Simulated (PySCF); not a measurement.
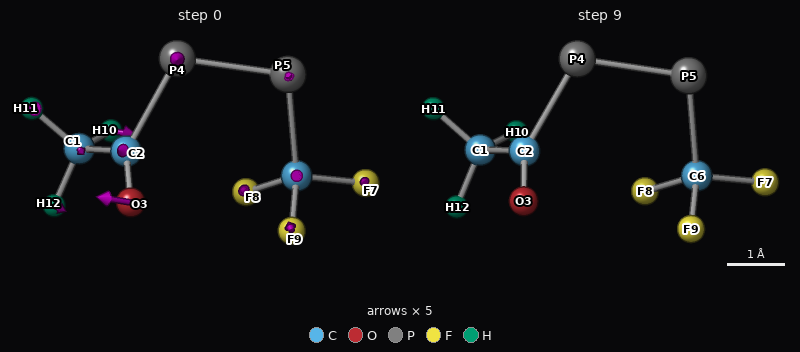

The structure of C3H3F3OP2 before (left) and after (right) a relaxation, at one scale. The purple arrows give the displacements, magnified 5 times.

Style: ball-and-stick. Shown from a free direction.

The start comes from GFN2-xTB. Its atoms were then displaced at random by about 0.01 Å.

The calculation used PBE0-D3(BJ)/def2-SVP geometry optimisation, gas phase in PySCF 2.14.0, density-fitted response routines. 

> Describe what moved and what it gained.

O3 moves most after the best rigid fit: 0.15 Å. Largest moves by element: O 0.15 Å, H 0.10 Å, P 0.07 Å, C 0.06 Å, F 0.05 Å. Among the contacts that change: C1–H10 1.060 → 1.099 Å, P4–P5 1.990 → 2.023 Å, C6–F7 1.355 → 1.334 Å, P5–C6 1.928 → 1.914 Å. Bond angles that change, for instance: P5–C6–F9 114.3° → 111.7°, C1–C2–O3 127.3° → 125.2°. After 9 geometry steps the energy has fallen by 0.088 eV.

Timing: the PBE0-D3(BJ)/def2-SVP geometry optimisation behind this (12 atoms in its input) took 1.7 min (wall time) on one thread of Arm Neoverse V2, with a peak memory of 0.59 GiB. The host was shared with other jobs.
